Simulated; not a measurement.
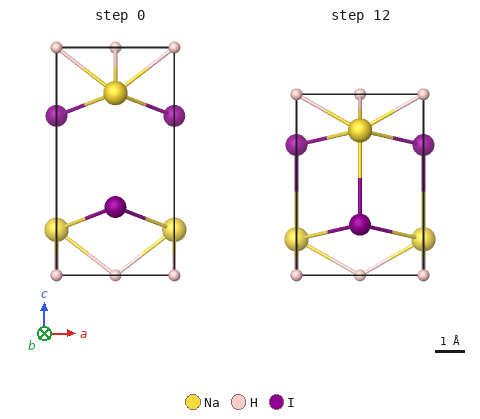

The structure of a crystal of NaHI (a generated structure, set up in P4/nmm) before (left) and after (right) a relaxation, at one scale.

A ball-and-stick model of the cell of the calculation, seen along the b axis.

Method: DFT, PAW plane waves, PBEsol. Set-up: plane-wave cutoff 420 eV; k-point mesh 4 × 4 × 3; occupations methfessel paxton; smearing width 0.0643 eV; no spin polarisation; cell and atoms relaxed; at most 40 steps.

> Describe what moved and what it gained.

The energy falls by 103 meV per atom in 10 accepted moves (12 points after the start). The largest force component goes from 0.37 to 0.0044 eV/Å. Pressure: 0.25 GPa at the start and −0.02 GPa at the end. The SCF was repeated twice at an unchanged geometry on a basis and grid sized afresh for the cell, which shifted the energy by 0.2 meV per atom at most. The largest moves relative to the cell, 0.13 Å, are those of I atoms. Largest moves by element: I 0.13 Å, Na 0.01 Å. H stays in place. The volume changes by −7.7 %, with a = b 4.126 → 4.446 Å (+7.8 %), c 7.977 → 6.338 Å (−20.5 %). Near-neighbour distances that change, for instance: I–Na 3.988 → 3.035 Å, I–Na 3.988 → 3.303 Å, I–Na 3.025 → 3.186 Å, H–Na 2.608 → 2.556 Å. New near contacts form: I–Na (3.99 → 3.03 Å), I–Na (3.99 → 3.30 Å). Bond angles that change, for instance: I–Na–I 149.4° → 161.5°, Na–I–Na 149.4° → 161.5°, I–Na–I 86.0° → 88.5°. The space group stays P4/nmm (No. 129). Cost: 58 s on 1 thread of Arm Neoverse V1, on a shared host, peak memory 0.38 GiB.

Limits of the set-up: the k-point mesh may be coarse for a cell with partly filled bands.
